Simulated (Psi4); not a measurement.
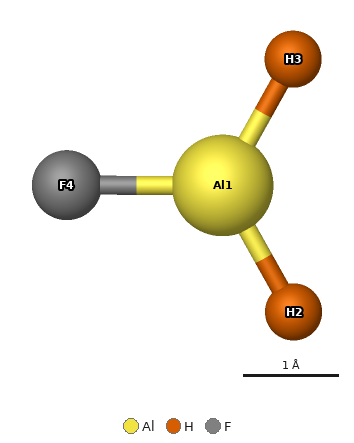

Figure 1. The structure (ball-and-stick view, seen on its broad side; atoms are numbered from 1 in the order of the input). Sticks mark near contacts.

**AlH2F: property calculation**

AlH2F, SMILES [H][Al]([H])[F], computed with TPSS/2ZaPa-NR, RKS (Psi4 1.11).

The geometry comes from this level: GFN2-xTB.

**Input (job.dat)**
```
memory 1600 MB

molecule system {
  0 1
  Al     0.019600     0.032680     0.000940
  H      1.546910    -0.017870     0.014080
  H     -0.738990     1.358820    -0.019420
  F     -0.827520    -1.373630     0.004400
  symmetry c1
}

set globals {
  basis 2ZaPa-NR
  puream true
  scf_type pk
  dft_radial_points 99
  dft_spherical_points 590
}

e, wfn = energy("tpss", return_wfn=True)
oeprop(wfn, "DIPOLE", "QUADRUPOLE", "MULLIKEN_CHARGES", "LOWDIN_CHARGES", title="TPSS")
print_variables()
```

Run as:
```bash
psi4 -n 1 job.dat job.out
```

**What the program printed**
```
Psi4 1.11 release

   => Loading Basis Set <=

    Name: 2ZAPA-NR
    Role: ORBITAL
    Keyword: BASIS

         ---------------------------------------------------------
                                   SCF
                              RKS Reference
                        1 Threads,   1525 MiB Core
         ---------------------------------------------------------

  ==> Geometry <==

    Molecular point group: c1
    Full point group: C1

    Geometry (in Angstrom), charge = 0, multiplicity = 1:

       Center              X                  Y                   Z               Mass
    ------------   -----------------  -----------------  -----------------  -----------------
         AL           0.319179146825     0.529883514044    -0.001217986404    26.981538530000
         H            1.846489146825     0.479333514044     0.011922013596     1.007825032230
         H           -0.439410853175     1.856023514044    -0.021577986404     1.007825032230
         F           -0.527940853175    -0.876426485956     0.002242013596    18.998403162730

  Running in c1 symmetry.

  Rotational constants: A =      4.69737  B =      0.49641  C =      0.44896 [cm^-1]
  Rotational constants: A = 140823.55218  B =  14882.00547  C =  13459.62020 [MHz]
  Nuclear repulsion =   50.398213572615205

  Charge       = 0
  Multiplicity = 1
  Electrons    = 24
  Nalpha       = 12
  Nbeta        = 12

  ==> Algorithm <==

  SCF Algorithm Type is PK.
  DIIS enabled.
  MOM disabled.
  Fractional occupation disabled.
  Guess Type is SAD.
  Energy threshold   = 1.00e-06
  Density threshold  = 1.00e-06
  Integral threshold = 1.00e-12

  ==> Primary Basis <==

  Basis Set: 2ZAPA-NR
    Blend: 2ZAPA-NR
    Number of shells: 27
    Number of basis functions: 57
    Number of Cartesian functions: 60
    Spherical Harmonics?: true
    Max angular momentum: 2

  ==> DFT Potential <==

   => LibXC <=

    Version 7.1.2

   => Composite Functional: TPSS <=

    TPSS Meta-GGA XC Functional

    Deriv               =              1
    GGA                 =           TRUE
    Meta                =           TRUE

    Exchange Hybrid     =          FALSE
    MP2 Hybrid          =          FALSE

   => Exchange Functionals <=

    1.0000   XC_MGGA_X_TPSS

   => Correlation Functionals <=

    1.0000   XC_MGGA_C_TPSS

   => LibXC Density Thresholds  <==

    XC_MGGA_C_TPSS:  1.00E-15
    XC_MGGA_X_TPSS:  1.00E-15

   => Molecular Quadrature <=

    Radial Scheme          =       TREUTLER
    Pruning Scheme         =           NONE
    Nuclear Scheme         =       TREUTLER

    Blocking Scheme        =         OCTREE
    BS radius alpha        =              1
    Pruning alpha          =              1
    Radial Points          =             99
    Spherical Points       =            590
    Total Points           =         227705
    Total Blocks           =           1704
    Max Points             =            256
    Max Functions          =             57
    Weights Tolerance      =       1.00E-15

  ==> Integral Setup <==

  Using in-core PK algorithm.
   Calculation information:
      Number of atoms:                   4
      Number of AO shells:              27
      Number of primitives:             74
      Number of atomic orbitals:        60
      Number of basis functions:        57

      Integral cutoff                 1.00e-12
      Number of threads:                 1

  Performing in-core PK
  Using 2734062 doubles for integral storage.
  We computed 71242 shell quartets total.
  Whereas there are 71631 unique shell quartets.

  ==> DiskJK: Disk-Based J/K Matrices <==

    J tasked:                  Yes
    K tasked:                   No
    wK tasked:                  No
    Memory [MiB]:              276
    Schwarz Cutoff:          1E-12

  Cached 100.0% of DFT collocation blocks in 0.848 [GiB].

  Minimum eigenvalue in the overlap matrix is 3.9577629776E-03.
  Reciprocal condition number of the overlap matrix is 6.1694996262E-04.
    Using symmetric orthogonalization.

  ==> Pre-Iterations <==

  SCF Guess: Superposition of Atomic Densities via on-the-fly atomic UHF (no occupation information).

   -------------------------
    Irrep   Nso     Nmo
   -------------------------
     A         57      57
   -------------------------
    Total      57      57
   -------------------------

  ==> Iterations <==

                        Total Energy        Delta E     RMS |[F,P]|

   @RKS iter SAD:  -343.04853347666892   -3.43049e+02   0.00000e+00
   @RKS iter   1:  -343.48552663843094   -4.36993e-01   9.15796e-03 DIIS/ADIIS
   @RKS iter   2:  -343.05243750484362    4.33089e-01   2.18804e-02 DIIS/ADIIS
   @RKS iter   3:  -343.58784619580740   -5.35409e-01   9.80105e-04 DIIS/ADIIS
   @RKS iter   4:  -343.59060529307277   -2.75910e-03   2.98833e-04 DIIS/ADIIS
   @RKS iter   5:  -343.59074317410312   -1.37881e-04   4.62241e-05 DIIS
   @RKS iter   6:  -343.59074574237411   -2.56827e-06   5.73033e-06 DIIS
   @RKS iter   7:  -343.59074579868434   -5.63102e-08   5.36506e-07 DIIS
  Energy and wave function converged.

  ==> Post-Iterations <==

   Electrons on quadrature grid:
      Ntotal   =   23.9999986327 ; deviation = -1.367e-06

    Orbital Energies [Eh]
    ---------------------

    Doubly Occupied:

       1A    -55.658318     2A    -24.389846     3A     -4.006282
       4A     -2.581798     5A     -2.574397     6A     -2.570546
       7A     -1.078263     8A     -0.423492     9A     -0.361388
      10A     -0.361210    11A     -0.351592    12A     -0.285023

    Virtual:

      13A     -0.072710    14A     -0.025941    15A      0.004684
      16A      0.018587    17A      0.023253    18A      0.032107
      19A      0.052598    20A      0.069614    21A      0.097762
      22A      0.123300    23A      0.187595    24A      0.198428
      25A      0.232523    26A      0.260447    27A      0.273584
      28A      0.286922    29A      0.312587    30A      0.356795
      31A      0.363774    32A      0.408873    33A      0.449213
      34A      0.459199    35A      0.645762    36A      0.879681
      37A      0.952276    38A      1.386695    39A      1.414743
      40A      1.549441    41A      1.566886    42A      1.603245
      43A      1.615709    44A      1.625114    45A      1.703917
      46A      1.766955    47A      1.802694    48A      1.810653
      49A      1.894093    50A      2.219778    51A      2.332473
      52A      2.410267    53A      3.662533    54A      3.669871
      55A      3.693393    56A      3.723839    57A      3.975697

    Final Occupation by Irrep:
              A
    DOCC [    12 ]
    NA   [    12 ]
    NB   [    12 ]

  @RKS Final Energy:  -343.59074579868434

   => Energetics <=

    Nuclear Repulsion Energy =             50.3982135726152052
    One-Electron Energy =                -578.2599856814348414
    Two-Electron Energy =                 214.2261435147035229
    DFT Exchange-Correlation Energy =     -29.9551172045681682
    Empirical Dispersion Energy =           0.0000000000000000
    VV10 Nonlocal Energy =                  0.0000000000000000
    Total Energy =                       -343.5907457986843383

Computation Completed

Properties will be evaluated at   0.000000,   0.000000,   0.000000 [a0]

Properties computed using the SCF density matrix

 Multipole Moments:

 ------------------------------------------------------------------------------------
     Multipole            Electronic (a.u.)      Nuclear  (a.u.)        Total (a.u.)
 ------------------------------------------------------------------------------------

 L = 1.  Multiply by 2.5417464519 to convert [e a0] to [Debye]
 Dipole X            :         -1.2628561            1.5211152            0.2582591
 Dipole Y            :         -2.0955645            2.5246823            0.4291178
 Dipole Z            :          0.0116717           -0.0100376            0.0016341
 Magnitude           :                                                    0.5008418

 ------------------------------------------------------------------------------------

	total time  =          8 seconds =       0.13 minutes

Properties will be evaluated at   0.000000,   0.000000,   0.000000 [a0]

Properties computed using the TPSS density matrix

 Multipole Moments:

 ------------------------------------------------------------------------------------
     Multipole            Electronic (a.u.)      Nuclear  (a.u.)        Total (a.u.)
 ------------------------------------------------------------------------------------

 L = 1.  Multiply by 2.5417464519 to convert [e a0] to [Debye]
 Dipole X            :         -1.2628561            1.5211152            0.2582591
 Dipole Y            :         -2.0955645            2.5246823            0.4291178
 Dipole Z            :          0.0116717           -0.0100376            0.0016341
 Magnitude           :                                                    0.5008418

 L = 2.  Multiply by 1.3450342976 to convert [e a0^2] to [Debye ang]
 Quadrupole XX       :        -42.3155760           26.5525712          -15.7630047
 Quadrupole XY       :        -23.2654473           22.9708758           -0.2945715
 Quadrupole XZ       :         -0.0953802            0.0563828           -0.0389974
 Quadrupole YY       :        -66.9171103           50.8440689          -16.0730414
 Quadrupole YZ       :          0.2589960           -0.2157257            0.0432703
 Quadrupole ZZ       :        -11.1489271            0.0024007          -11.1465264
 Traceless XX        :         -2.1883715            0.7528910           -1.4354806
 Traceless YY        :        -26.7899058           25.0443886           -1.7455172
 Traceless ZZ        :         28.9782774          -25.7972796            3.1809978

 ------------------------------------------------------------------------------------
  Mulliken Charges: (a.u.)
   Center  Symbol    Alpha    Beta     Spin     Total
       1    AL     6.21037  6.21037  0.00000  0.57926
       2     H     0.56608  0.56608  0.00000 -0.13216
       3     H     0.56607  0.56607  0.00000 -0.13214
       4     F     4.65748  4.65748  0.00000 -0.31496

   Total alpha = 12.00000, Total beta = 12.00000, Total charge =  0.00000

  Lowdin Charges: (a.u.)
   Center  Symbol    Alpha    Beta     Spin     Total
       1    AL     6.04137  6.04137  0.00000  0.91727
       2     H     0.59468  0.59468  0.00000 -0.18935
       3     H     0.59471  0.59471  0.00000 -0.18942
       4     F     4.76925  4.76925  0.00000 -0.53850

  Total alpha = 12.00000, Total beta = 12.00000, Total charge =  0.00000

  Variable Map:
  ----------------------------------------------------------------------------
  "CURRENT ENERGY"              =>    -343.590745798684
  "CURRENT REFERENCE ENERGY"    =>    -343.590745798684
  "DD SOLVATION ENERGY"         =>       0.000000000000
  "DFT FUNCTIONAL TOTAL ENERGY" =>    -343.590745798684
  "DFT TOTAL ENERGY"            =>    -343.590745798684
  "DFT VV10 ENERGY"             =>       0.000000000000
  "DFT XC ENERGY"               =>     -29.955117204568
  "GRID ELECTRONS ALPHA"        =>      11.999999316357
  "GRID ELECTRONS BETA"         =>      11.999999316357
  "GRID ELECTRONS TOTAL"        =>      23.999998632715
  "NUCLEAR REPULSION ENERGY"    =>      50.398213572615
  "ONE-ELECTRON ENERGY"         =>    -578.259985681435
  "PCM POLARIZATION ENERGY"     =>       0.000000000000
  "PE ENERGY"                   =>       0.000000000000
  "SCF ITERATION ENERGY"        =>    -343.590745798684
  "SCF ITERATIONS"              =>       7.000000000000
  "SCF TOTAL ENERGY"            =>    -343.590745798684
  "TWO-ELECTRON ENERGY"         =>     214.226143514704
  "XC GRID RADIAL POINTS"       =>      99.000000000000
  "XC GRID SPHERICAL POINTS"    =>     590.000000000000
  "XC GRID TOTAL POINTS"        =>  227705.000000000000

  Array Variable Map:
  ----------------------------------------------------------------------------
  "CURRENT DIPOLE"              =>       0.258259099151 ... 0.001634065935 1 by 3
  "SCF DIPOLE"                  =>       0.258259099151 ... 0.001634065935 1 by 3
  "SCF TOTAL ENERGIES"          =>    -343.048533476669 ... -343.590745798684 1 by 8
  "TPSS DIPOLE"                 =>       0.258259099151 ... 0.001634065935 1 by 3
  "TPSS QUADRUPOLE"             =>     -15.763004746604 ... -11.146526386420 1 by 6

    Psi4 run time: 0:00:07.74
```

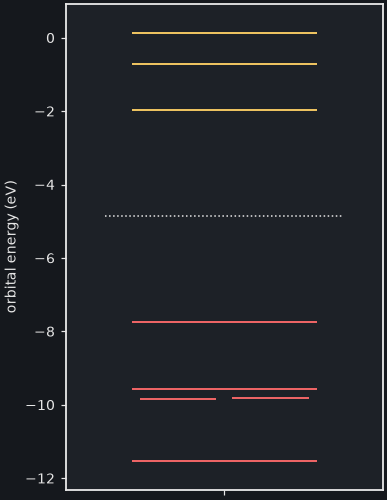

Figure 2. Orbital energies near the frontier; the dotted line parts filled from empty levels, and levels within 0.02 eV of each other stand side by side. Highest filled −7.76 eV, lowest empty −1.98 eV, 5.78 eV apart.

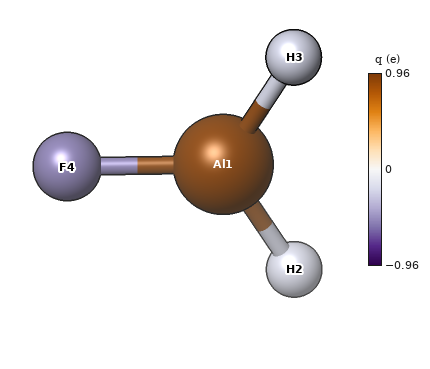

Figure 3. Löwdin charges, as the colour of each atom (ball-and-stick view, seen at a tilt; atoms are numbered from 1 in the order of the input). By element: Al +0.92, H −0.19 and F −0.54 e.

**Summary**

| quantity | value |
| --- | --- |
| outcome | converged |
| total energy | −343.590746 hartree |
| basis functions | 57 |
| HOMO | −7.76 eV |
| LUMO | −1.98 eV |
| dipole moment | 1.27 D |
| hardware | 1 thread of Intel Xeon (Emerald Rapids), 16 GiB of memory available, shared host |
| wall time | 9 s |
| peak memory | 1.1 GiB |
